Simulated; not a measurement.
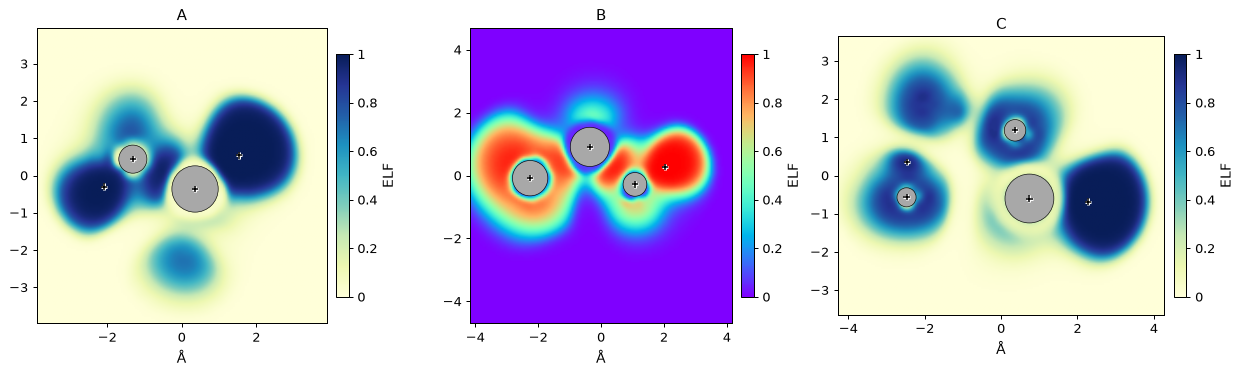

The ELF of 3 systems, each on a plane through atoms (crosses mark nuclei in the plane; grey discs cover the cores).

Method: RKS PBE0-D4/def2-TZVPP.

System 1: GeH₄O···HF···HF, the plane of atoms H5, Ge1 and O7. The product side of a reaction path; geometry: PBE0-D4/def2-TZVP; a saddle point, not a minimum.

```json
{"atom": "Ge", "x (Å)": "-1.1199", "y (Å)": "-0.6058", "z (Å)": "-0.5366"}
{"atom": "F", "x (Å)": "2.0408", "y (Å)": "-1.0227", "z (Å)": "-0.1086"}
{"atom": "H", "x (Å)": "-0.3007", "y (Å)": "-0.4843", "z (Å)": "-1.8143"}
{"atom": "H", "x (Å)": "-0.8100", "y (Å)": "-1.8420", "z (Å)": "0.3091"}
{"atom": "H", "x (Å)": "-2.6310", "y (Å)": "-0.4585", "z (Å)": "-0.7806"}
{"atom": "H", "x (Å)": "0.7774", "y (Å)": "1.2649", "z (Å)": "0.5505"}
{"atom": "O", "x (Å)": "-0.6523", "y (Å)": "0.8791", "z (Å)": "0.4140"}
{"atom": "H", "x (Å)": "2.1249", "y (Å)": "-0.1238", "z (Å)": "0.1651"}
{"atom": "F", "x (Å)": "1.7453", "y (Å)": "1.3847", "z (Å)": "0.5927"}
{"atom": "H", "x (Å)": "-1.1744", "y (Å)": "1.0083", "z (Å)": "1.2089"}
```

System 2: CH₆SSi···H₂, the plane of atoms S2, Si1 and C5. The reactant side of a reaction path; geometry: PBE0-D4/def2-TZVP; a saddle point, not a minimum.

```xyz
11

Si   -0.8835   -0.8862   -0.1470
S     0.8438   -1.7571    0.7781
H    -1.4197   -1.8020   -1.1891
H    -1.8624   -0.7900    0.9655
C    -0.5304    0.7860   -0.8916
H     1.7706    1.0836    1.8841
H     1.8968    1.7880    2.1003
H     1.5634   -1.8115   -0.3556
H    -1.4416    1.2059   -1.3265
H    -0.1546    1.4761   -0.1341
H     0.2176    0.7071   -1.6841
```

System 3: CH₅Si···Br···HF, the plane of atoms H3, Si1 and C5. A transition-state structure; geometry: PBE0-D4/def2-TZVP.

```tsv
atom	x (Å)	y (Å)	z (Å)
Si	-0.3682	-0.6326	0.1780
Br	1.9082	-1.0606	-1.0732
H	-0.8651	-1.7177	-0.6967
H	-1.1333	-0.8232	1.4390
C	-0.5844	1.1023	-0.4295
H	1.8287	-0.7060	0.7347
F	1.1275	-0.5403	1.4664
H	-1.6357	1.3833	-0.3137
H	0.0146	1.7921	0.1688
H	-0.2924	1.2027	-1.4738
```

Q: Which map belongs to which system?

A: Panel A is system 3, CH₅Si···Br···HF: the plane holds Si, H and C. C–Si (1.85 Å): the ELF peaks at about 0.95 between the atoms, as expected for a covalent bond. Panel B is system 2, CH₆SSi···H₂: the plane holds Si, S, C and H. C–Si (1.86 Å): the ELF peaks at about 0.95 between the atoms (a shared electron pair). Panel C is system 1, GeH₄O···HF···HF: the plane holds Ge, F, H and O. Ge–O (1.82 Å): the ELF peaks at about 0.85 in the valence shell of O, 0.6 Å from its nucleus, and is about 0.35 at the midpoint.

Timing: 3 timed runs behind this (PBE0-D4/def2-TZVPP; inputs of 10 to 11 atoms) needed 1.6 to 2.2 s of wall time each, on 4 to 8 threads of Arm Neoverse N1 or Arm Neoverse V2. Launch command of the longest: `dft run in.yaml --threads 8 --pin off --events-out ev --progress --plain --max-ram 19148MiB`. The hosts were shared, and the program was a development build.
